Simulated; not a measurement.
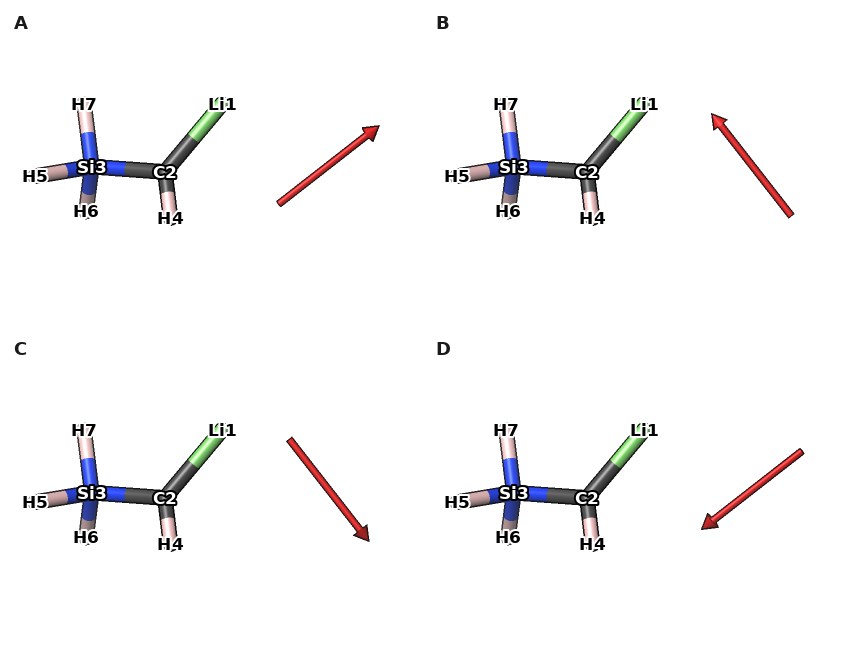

The same molecule four times, each with an arrow. Charge 0, doublet. The computed structure is the end point of a PBE0-D4/def2-TZVP optimisation. No frequency run is at hand to confirm it as a minimum. Method: UKS PBE0-D4/def2-TZVP.

Which arrow points along the dipole moment, from the negative to the positive end?

Answer. A. The dipole moment is 6.61 D; it points from the side of H5, H6 to the side of Li1 (the outermost atoms at the two ends).

Cost: the PBE0-D4/def2-TZVP relaxation behind this (7 atoms in its input) needed 21 s (wall time) on 2 threads of Arm Neoverse V2. The host was shared, and the program was a development build.
